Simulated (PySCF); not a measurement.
**C₂H₅F₃P₂Si: runs on many settings**

Which settings matter for C₂H₅F₃P₂Si (`FC(F)(F)/P=P/C[SiH3]`)?

Computed with PySCF 2.14.0, with density-fitted response routines of our own, on a single molecule in the gas phase. Atoms count from 0, in the outputs and in this text.

### 1 Starting geometry

13 atoms, charge 0, multiplicity 1; geometry from: GFN2-xTB.

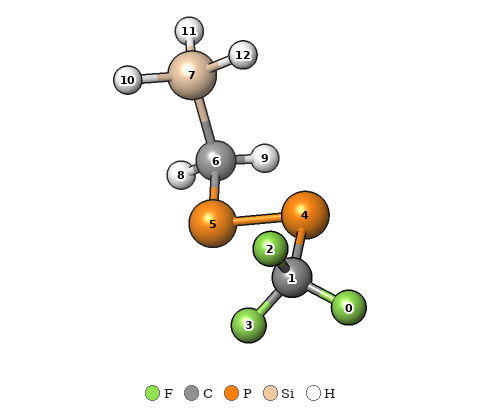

As it starts; fluorine green, carbon grey, phosphorus orange, silicon light orange, hydrogen white, atoms numbered.

### 2 NMR shieldings: PBE0/pcSseg-1

What the job is given:

```
{"job": {"kind": "nmr", "xc": "PBE0", "basis": "pcSseg-1"}, "charge": 0, "multiplicity": 1}
F      3.869892    -1.251348     0.380576
C      2.932919    -0.303261     0.233908
F      3.260838     0.388814    -0.871984
F      3.082633     0.542802     1.266214
P      1.224963    -1.079936     0.075375
P      0.246545     0.500996     0.894445
C     -1.493418    -0.068607     0.724289
Si    -2.239542     0.422129    -0.977673
H     -2.076768     0.404019     1.514987
H     -1.565730    -1.147429     0.850574
H     -2.077539     1.864511    -1.160430
H     -3.654347     0.051522    -0.942290
H     -1.514833    -0.323725    -2.005718
```

With the program's defaults for keys left out, this is: GIAO PBE0/pcSseg-1 NMR shielding, non-relativistic, gas phase.

The run is started by

```
> OMP_NUM_THREADS=1 python probes_run.py task.json out
```

The driver reads the jobs from task.json and runs them one after another.

What it wrote:

```text
coarse grid: 13408 points
cycle   1  E = -1349.9004985939  dE =  9.431e-01  |g| = 8.849e-01  |ddm| = 3.395e+00
cycle   2  E = -1349.7222080134  dE =  1.783e-01  |g| = 1.383e+00  |ddm| = 1.108e+00
cycle   3  E = -1350.0330288410  dE = -3.108e-01  |g| = 9.674e-02  |ddm| = 7.692e-01
cycle   4  E = -1350.0328636748  dE =  1.652e-04  |g| = 9.779e-02  |ddm| = 2.550e-01
cycle   5  E = -1350.0362889320  dE = -3.425e-03  |g| = 1.419e-02  |ddm| = 1.425e-01
cycle   6  E = -1350.0363451663  dE = -5.623e-05  |g| = 3.980e-03  |ddm| = 2.381e-02
cycle   7  E = -1350.0363478694  dE = -2.703e-06  |g| = 1.077e-03  |ddm| = 3.754e-03
final grid: 119872 points
cycle   8  E = -1350.1021000762  dE = -3.556e-05  |g| = 6.298e-03  |ddm| = 1.992e-02
cycle   9  E = -1350.1020929781  dE =  7.098e-06  |g| = 8.673e-03  |ddm| = 1.060e-02
cycle  10  E = -1350.1021085154  dE = -1.554e-05  |g| = 7.061e-04  |ddm| = 6.335e-03
cycle  11  E = -1350.1021085621  dE = -4.668e-08  |g| = 5.789e-04  |ddm| = 1.632e-03
cycle  12  E = -1350.1021086766  dE = -1.145e-07  |g| = 1.220e-04  |ddm| = 8.466e-04
cycle  13  E = -1350.1021086800  dE = -3.371e-09  |g| = 2.320e-05  |ddm| = 1.454e-04
cycle  14  E = -1350.1021086801  dE = -1.301e-10  |g| = 4.903e-06  |ddm| = 2.842e-05
converged SCF energy = -1350.1021086801

GIAO shielding tensors (ppm)
atom      isotropic    diamagn.    paramagn.     s11        s22        s33       span
  0 F      231.774     469.642    -237.868    157.776    220.758    316.790    159.014
  1 C       45.306     253.592    -208.286     39.349     43.585     52.983     13.634
  2 F      217.760     475.064    -257.304    134.028    211.141    308.111    174.083
  3 F      226.134     476.033    -249.899    155.924    202.654    319.824    163.900
  4 P     -243.262     967.766   -1211.029  -1180.365    105.476    345.103   1525.468
  5 P     -393.508     968.038   -1361.546  -1433.347   -209.901    462.724   1896.072
  6 C      161.715     260.296     -98.580    127.716    176.981    180.449     52.733
  7 Si     411.952     879.161    -467.210    349.326    431.293    455.237    105.911
  8 H       28.905      31.098      -2.193     24.983     26.795     34.937      9.954
  9 H       28.639      32.527      -3.888     24.289     27.515     34.112      9.823
 10 H       27.614      28.598      -0.983     24.629     25.854     32.360      7.731
 11 H       27.225      28.030      -0.805     23.672     24.874     33.129      9.457
 12 H       27.949      28.733      -0.784     24.444     27.227     32.177      7.733
```

Run time: 34 s. Hardware: 1 thread of Arm Neoverse V1, shared host; peak memory 0.89 GiB.

The references, computed at this level on geometries of the same kind, shield at (ppm): 1H TMS 31.72, 13C TMS 186.9, 29Si TMS 349.2, 19F CFCl3 170.9, 31P H3PO4 318.4. Their shielding less the atom's gives the shift. The references are single molecules in the gas phase, so shifts against H2O, NH3, PH3, H3PO4 or CFCl3 are not on the usual liquid scales and can be off by tens of ppm. Atoms listed in one row are averaged.

| atoms | environment | σ (ppm) | δ (ppm) | δ scaled to CDCl3 |
| --- | --- | --- | --- | --- |
| C1 | CF3 carbon | 45.3 | 141.6 | 136.3 |
| C6 | sp3 CH2 bonded to P and Si | 161.7 | 25.2 | 22.7 |
| H10, H11, H12 | hydrogen on a silicon bonded to C | 27.60 | 4.12 | – |
| H8, H9 | hydrogen on an sp3 CH2 bonded to P and Si | 28.77 | 2.95 | 2.88 |
| F0, F2, F3 | fluorine of a CF3 group | 225.2 | -54.3 | – |
| P5 | phosphorus bonded to C, P | -393.5 | 711.9 | – |
| P4 | phosphorus bonded to C, P | -243.3 | 561.6 | – |
| Si7 | silicon bonded to C, 3 H | 412.0 | -62.8 | – |

The scaled column applies a straight-line fit of computed shieldings to shifts measured in CDCl3; 19F shifts take a fit of their own (root-mean-square error 0.16 ppm for H, 1.9 ppm for C).

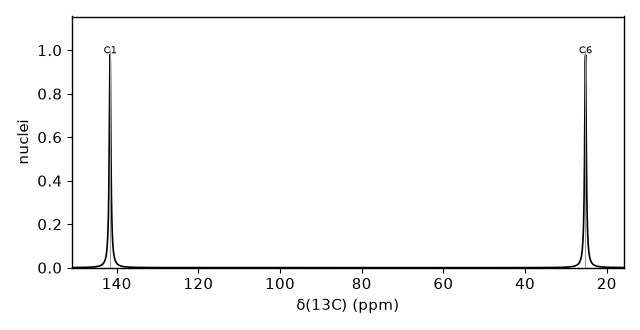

13C lines at the computed shifts, without couplings. Lines are broadened to a width of 0.47 ppm (Lorentzian).

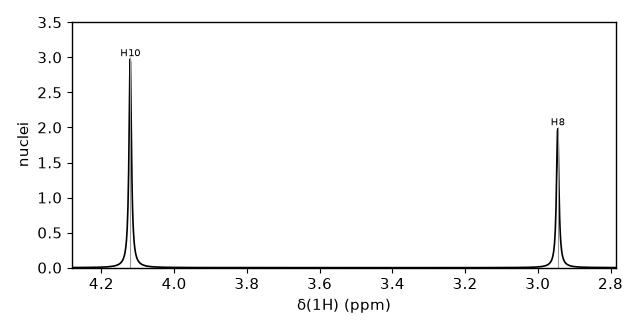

1H lines at the computed shifts, without couplings. Lines are broadened to a width of 0.01 ppm (Lorentzian).

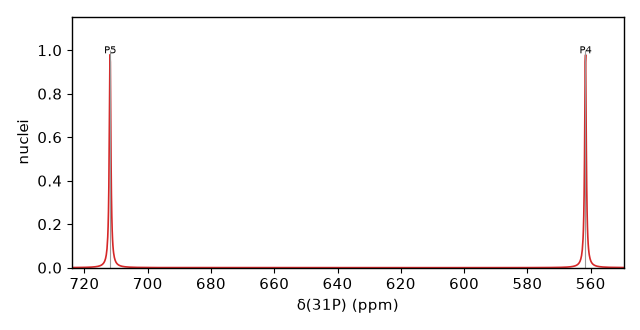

31P lines at the computed shifts, without couplings. Lines are broadened to a width of 0.60 ppm (Lorentzian).

Charges from the same density, by scheme (e):

| atoms | Mulliken | IAO | Hirshfeld | ESP fit |
| --- | --- | --- | --- | --- |
| F0, F2, F3 | -0.26 | -0.28 | -0.10 | -0.24 |
| C1 | 0.56 | 0.63 | 0.20 | 0.76 |
| P4 | 0.10 | 0.07 | 0.02 | -0.17 |
| P5 | 0.19 | 0.24 | 0.10 | -0.07 |
| C6 | -0.79 | -0.73 | -0.20 | -0.12 |
| Si7 | 0.51 | 0.61 | 0.32 | 0.30 |

Hirshfeld charges:

F0 -0.10; C1 0.20; F2 -0.11; F3 -0.09; P4 0.02; P5 0.10; C6 -0.20; Si7 0.32; H8 0.05; H9 0.04; H10 -0.07; H11 -0.07; H12 -0.07

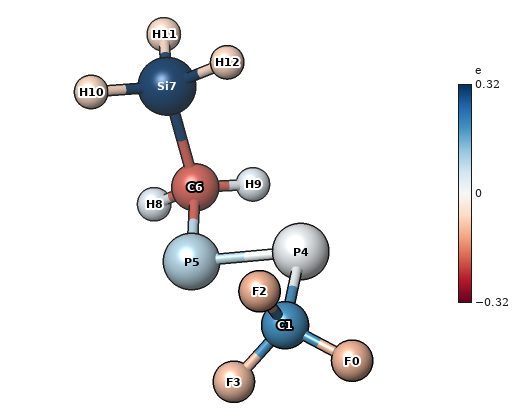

Hirshfeld charges, as colours on the atoms.

Mayer bond orders: F0–C1 0.99, C1–F2 0.98, C1–F3 0.98, C1–P4 0.90, P4–P5 1.80, P5–C6 0.97, C6–Si7 0.84.

The fields below are evaluated on a grid from the run's orbitals.

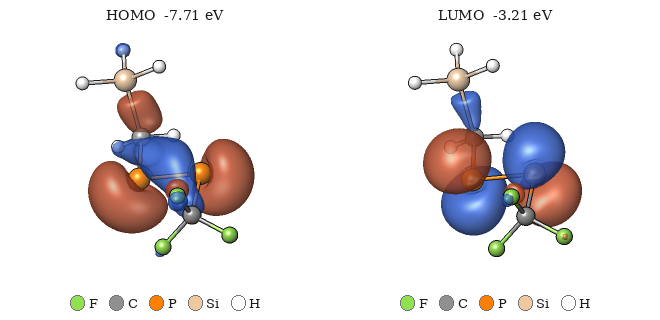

Frontier orbitals at PBE0/pcSseg-1; each surface holds 70 % of the orbital's density, blue and red mark the sign.

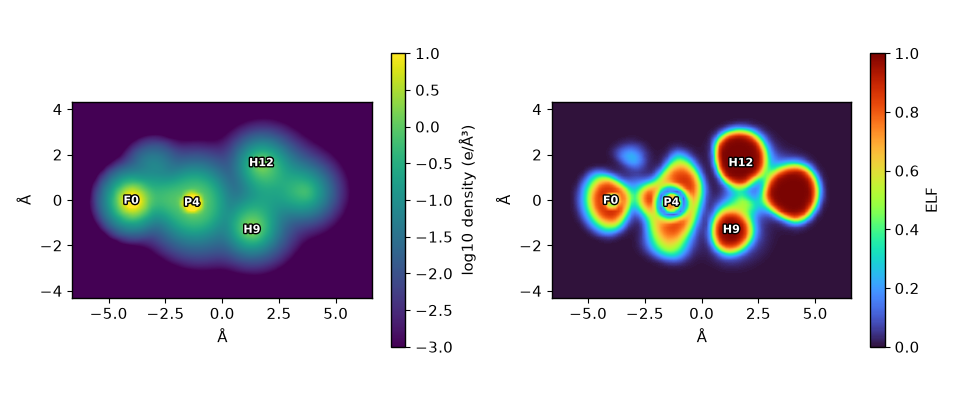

Density (left) and ELF (right) in a plane through or near 4 of the atoms.

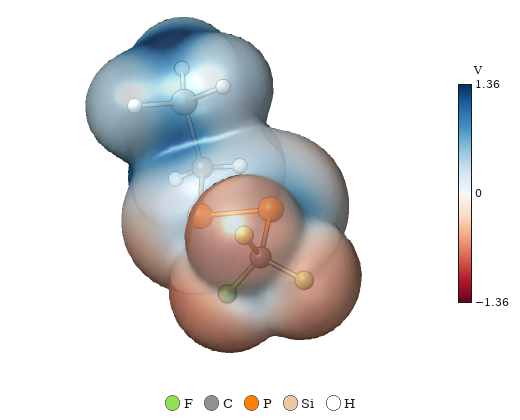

Electrostatic potential on the surface of density 0.002 e/bohr³; red is low, blue high. It runs from -0.66 V near F2 to 1.36 V near H11.

### 3 Ultraviolet spectrum: PBE0/def2-SVPD

Same as in step 2 but for these lines:

```diff
@@ -1,2 +1,2 @@
-{"job": {"kind": "nmr", "xc": "PBE0", "basis": "pcSseg-1"}, "charge": 0, "multiplicity": 1}
+{"job": {"kind": "uv", "xc": "PBE0", "basis": "def2-SVPD", "nstates": 6, "ntriplets": 2}, "charge": 0, "multiplicity": 1}
 F      3.869892    -1.251348     0.380576
```

Method: TDDFT PBE0/def2-SVPD, vertical, gas phase, core orbitals frozen in the response.

What it wrote:

```text
coarse grid: 13408 points
cycle   1  E = -1349.3306503676  dE =  8.925e-01  |g| = 8.232e-01  |ddm| = 4.337e+00
cycle   2  E = -1349.1662193677  dE =  1.644e-01  |g| = 1.283e+00  |ddm| = 1.578e+00
cycle   3  E = -1349.4534727666  dE = -2.873e-01  |g| = 9.426e-02  |ddm| = 1.047e+00
cycle   4  E = -1349.4539830766  dE = -5.103e-04  |g| = 8.641e-02  |ddm| = 3.017e-01
cycle   5  E = -1349.4567830190  dE = -2.800e-03  |g| = 1.413e-02  |ddm| = 1.516e-01
cycle   6  E = -1349.4568473277  dE = -6.431e-05  |g| = 3.969e-03  |ddm| = 2.708e-02
cycle   7  E = -1349.4568505340  dE = -3.206e-06  |g| = 1.060e-03  |ddm| = 4.714e-03
final grid: 119872 points
cycle   8  E = -1349.6147490045  dE = -2.778e-05  |g| = 6.365e-03  |ddm| = 5.125e-02
cycle   9  E = -1349.6147416376  dE =  7.367e-06  |g| = 8.721e-03  |ddm| = 1.409e-02
cycle  10  E = -1349.6147577905  dE = -1.615e-05  |g| = 6.515e-04  |ddm| = 8.298e-03
cycle  11  E = -1349.6147578670  dE = -7.651e-08  |g| = 4.527e-04  |ddm| = 1.734e-03
cycle  12  E = -1349.6147579387  dE = -7.165e-08  |g| = 9.852e-05  |ddm| = 8.065e-04
cycle  13  E = -1349.6147579412  dE = -2.547e-09  |g| = 2.703e-05  |ddm| = 1.610e-04
cycle  14  E = -1349.6147579414  dE = -1.965e-10  |g| = 5.454e-06  |ddm| = 4.214e-05
converged SCF energy = -1349.6147579414

Static polarisability (au): isotropic 107.950, principal 84.465 94.890 144.495

Singlet excitations
state   eV       nm        f      main configurations
  1   3.2412    382.5   0.00046   H-1->L 0.79, H->L 0.21
  2   4.1377    299.6   0.12513   H->L 0.72, H-1->L 0.19
  3   5.1527    240.6   0.00430   H-3->L 0.79, H-2->L 0.15
  4   5.2336    236.9   0.00335   H-2->L 0.80, H-3->L 0.17
  5   5.7883    214.2   0.00071   H->L+1 0.75, H-1->L+1 0.18
  6   6.0202    205.9   0.01737   H-4->L 0.97

Triplet excitations (Tamm-Dancoff, eV): 2.0526 2.3180
```

It took 42 s on 1 thread of Arm Neoverse V1, shared host; peak memory 1 GiB.

The orbitals next to the gap, with their largest atomic shares:

| orbital | eV | atoms |
| --- | --- | --- |
| HOMO−3 | -9.71 | P4 24 %, C1 14 %, C6 13 % |
| HOMO−2 | -9.66 | P4 25 %, P5 23 %, C6 15 % |
| HOMO−1 | -7.70 | P5 43 %, P4 38 %, C6 8 % |
| HOMO | -7.66 | P4 39 %, P5 33 %, C6 10 % |
| LUMO | -3.11 | P5 43 %, P4 37 %, C6 7 % |
| LUMO+1 | -0.48 | P4 26 %, P5 18 %, Si7 12 % |
| LUMO+2 | 0.34 | Si7 27 %, P4 16 %, P5 14 % |

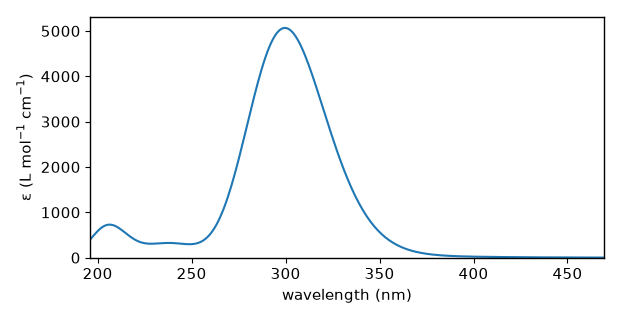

Absorption spectrum: each of the 6 states is a Gaussian band of 0.4 eV half-width at 1/e. Beyond the last state computed it falls off for lack of states.

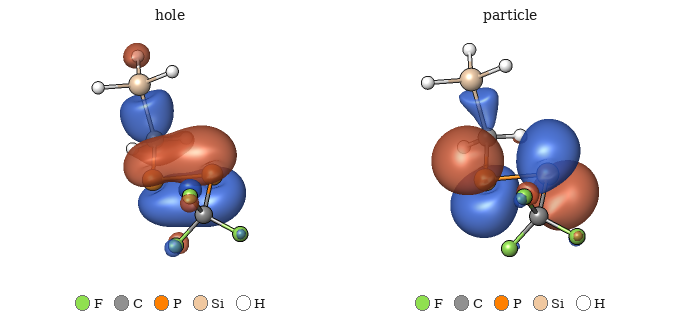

Leading natural transition orbitals of singlet state 2: the electron leaves the hole (left) for the particle orbital (right).

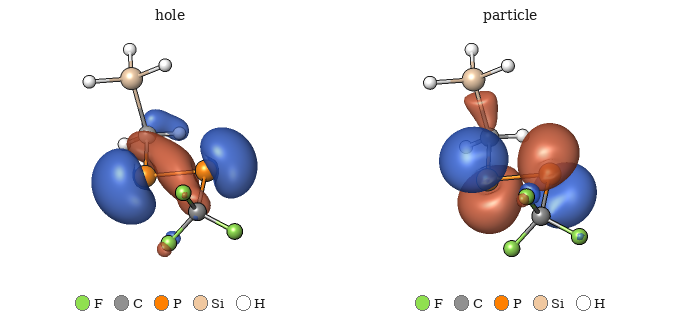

Leading natural transition orbitals of singlet state 1: the electron leaves the hole (left) for the particle orbital (right).

Further results of this job:

| property | computed |
| --- | --- |
| dipole moment (D) | 3.70 |
| polarisability (Å³) | 16.00 |
| HOMO–LUMO gap (eV) | 4.54 |
| −ε(HOMO) (eV) | 7.66 |

### 4 NMR shieldings: PBE0/6-31++G**

Same as in step 3 but for these lines:

```diff
@@ -1,4 +1,4 @@
-{"job": {"kind": "uv", "xc": "PBE0", "basis": "def2-SVPD", "nstates": 6, "ntriplets": 2}, "charge": 0, "multiplicity": 1}
+{"job": {"kind": "nmr", "xc": "PBE0", "basis": "6-31++G**", "pop": false, "scf": {"max_cycle": 94}}, "charge": 0, "multiplicity": 1}
 F      3.869892    -1.251348     0.380576
-C      2.932919    -0.303261     0.233908
+C      3.401406    -0.777304     0.307242
 F      3.260838     0.388814    -0.871984
```

Level: GIAO PBE0/6-31++G** NMR shielding, non-relativistic, gas phase.

What it wrote:

```text
final grid: 119872 points
cycle   1  E = -1347.8425690508  dE =  3.558e+00  |g| = 9.944e-01  |ddm| = 7.124e+00
cycle   2  E = -1346.6826925513  dE =  1.160e+00  |g| = 2.631e+00  |ddm| = 4.084e+00
cycle   3  E = -1348.0167138011  dE = -1.334e+00  |g| = 2.997e-01  |ddm| = 3.260e+00
cycle   4  E = -1348.0302597993  dE = -1.355e-02  |g| = 2.087e-01  |ddm| = 7.789e-01
cycle   5  E = -1348.0409033972  dE = -1.064e-02  |g| = 5.688e-02  |ddm| = 3.433e-01
cycle   6  E = -1348.0415267143  dE = -6.233e-04  |g| = 2.570e-02  |ddm| = 1.018e-01
cycle   7  E = -1348.0416975261  dE = -1.708e-04  |g| = 9.623e-03  |ddm| = 4.363e-02
cycle   8  E = -1348.0417271902  dE = -2.966e-05  |g| = 1.548e-03  |ddm| = 1.913e-02
cycle   9  E = -1348.0417273296  dE = -1.394e-07  |g| = 1.156e-03  |ddm| = 3.714e-03
cycle  10  E = -1348.0417277222  dE = -3.926e-07  |g| = 1.734e-04  |ddm| = 1.823e-03
cycle  11  E = -1348.0417277286  dE = -6.348e-09  |g| = 8.030e-05  |ddm| = 4.102e-04
cycle  12  E = -1348.0417277303  dE = -1.734e-09  |g| = 2.938e-05  |ddm| = 1.738e-04
cycle  13  E = -1348.0417277305  dE = -1.933e-10  |g| = 1.031e-05  |ddm| = 6.305e-05
converged SCF energy = -1348.0417277305

GIAO shielding tensors (ppm)
atom      isotropic    diamagn.    paramagn.     s11        s22        s33       span
  0 F      210.191     406.639    -196.448    174.122    193.094    263.358     89.236
  1 C      121.666     312.786    -191.121     49.234     91.077    224.686    175.453
  2 F      -90.981     479.090    -570.072   -464.216   -166.707    357.978    822.194
  3 F     -125.782     477.915    -603.698   -503.412   -237.336    363.400    866.812
  4 P     -428.825     962.450   -1391.274  -1126.771    -93.450    -66.253   1060.518
  5 P     -306.286     958.255   -1264.541  -1367.775     32.064    416.854   1784.629
  6 C      173.965     268.933     -94.968    145.957    181.382    194.556     48.599
  7 Si     456.268     875.135    -418.868    404.622    477.976    486.205     81.582
  8 H       29.117      33.368      -4.252     25.658     26.779     34.913      9.255
  9 H       29.067      34.887      -5.820     25.009     27.228     34.964      9.955
 10 H       27.567      27.532       0.035     24.918     25.718     32.066      7.148
 11 H       27.417      26.816       0.601     23.964     25.235     33.052      9.088
 12 H       28.070      27.681       0.389     24.740     26.731     32.738      7.998
```

It took 27 s on 1 thread of Arm Neoverse V1, shared host; peak memory 0.95 GiB.

It converged, yet the result is unsound: one atom of the first bond was moved so that the bond is 0.5 times as long. Its HOMO lies at -6.29 eV, against -7.71 eV in step 2 (PBE0/pcSseg-1), a different level, so the two don't compare directly.

### 5 Nuclear shieldings: PBE0/pcSseg-1

Same as in step 4 but for these lines:

```diff
@@ -1,4 +1,4 @@
-{"job": {"kind": "nmr", "xc": "PBE0", "basis": "6-31++G**", "pop": false, "scf": {"max_cycle": 94}}, "charge": 0, "multiplicity": 1}
+{"job": {"kind": "nmr", "xc": "PBE0", "basis": "pcSseg-1", "pop": false}, "charge": 0, "multiplicity": 1}
 F      3.869892    -1.251348     0.380576
-C      3.401406    -0.777304     0.307242
+C      2.932919    -0.303261     0.233908
 F      3.260838     0.388814    -0.871984
```

Level: GIAO PBE0/pcSseg-1 NMR shielding, non-relativistic, gas phase.

What it wrote:

```text
coarse grid: 13408 points
cycle   1  E = -1349.9004985939  dE =  9.431e-01  |g| = 8.849e-01  |ddm| = 3.395e+00
cycle   2  E = -1349.7222080134  dE =  1.783e-01  |g| = 1.383e+00  |ddm| = 1.108e+00
cycle   3  E = -1350.0330288410  dE = -3.108e-01  |g| = 9.674e-02  |ddm| = 7.692e-01
cycle   4  E = -1350.0328636748  dE =  1.652e-04  |g| = 9.779e-02  |ddm| = 2.550e-01
cycle   5  E = -1350.0362889320  dE = -3.425e-03  |g| = 1.419e-02  |ddm| = 1.425e-01
cycle   6  E = -1350.0363451663  dE = -5.623e-05  |g| = 3.980e-03  |ddm| = 2.381e-02
cycle   7  E = -1350.0363478694  dE = -2.703e-06  |g| = 1.077e-03  |ddm| = 3.754e-03
final grid: 119872 points
cycle   8  E = -1350.1021000762  dE = -3.556e-05  |g| = 6.298e-03  |ddm| = 1.992e-02
cycle   9  E = -1350.1020929781  dE =  7.098e-06  |g| = 8.673e-03  |ddm| = 1.060e-02
cycle  10  E = -1350.1021085154  dE = -1.554e-05  |g| = 7.061e-04  |ddm| = 6.335e-03
cycle  11  E = -1350.1021085621  dE = -4.668e-08  |g| = 5.789e-04  |ddm| = 1.632e-03
cycle  12  E = -1350.1021086766  dE = -1.145e-07  |g| = 1.220e-04  |ddm| = 8.466e-04
cycle  13  E = -1350.1021086800  dE = -3.371e-09  |g| = 2.320e-05  |ddm| = 1.454e-04
cycle  14  E = -1350.1021086801  dE = -1.301e-10  |g| = 4.903e-06  |ddm| = 2.842e-05
converged SCF energy = -1350.1021086801

GIAO shielding tensors (ppm)
atom      isotropic    diamagn.    paramagn.     s11        s22        s33       span
  0 F      231.774     469.642    -237.868    157.776    220.758    316.790    159.014
  1 C       45.306     253.592    -208.286     39.349     43.585     52.983     13.634
  2 F      217.760     475.064    -257.304    134.028    211.141    308.111    174.083
  3 F      226.134     476.033    -249.899    155.924    202.654    319.824    163.900
  4 P     -243.262     967.766   -1211.029  -1180.365    105.476    345.103   1525.468
  5 P     -393.508     968.038   -1361.546  -1433.347   -209.901    462.724   1896.072
  6 C      161.715     260.296     -98.580    127.716    176.981    180.449     52.733
  7 Si     411.952     879.161    -467.210    349.326    431.293    455.237    105.911
  8 H       28.905      31.098      -2.193     24.983     26.795     34.937      9.954
  9 H       28.639      32.527      -3.888     24.289     27.515     34.112      9.823
 10 H       27.614      28.598      -0.983     24.629     25.854     32.360      7.731
 11 H       27.225      28.030      -0.805     23.672     24.874     33.129      9.457
 12 H       27.949      28.733      -0.784     24.444     27.227     32.177      7.733
```

Wall time 21 s (1 thread of Arm Neoverse V1, shared host); peak memory 0.95 GiB.

Key values: δ C1 141.6, C6 25.2, F0 -54.3, P5 711.9, H10 4.12, H8 2.95 ppm (means over like atoms).

(Continued in part 2 of 2.)
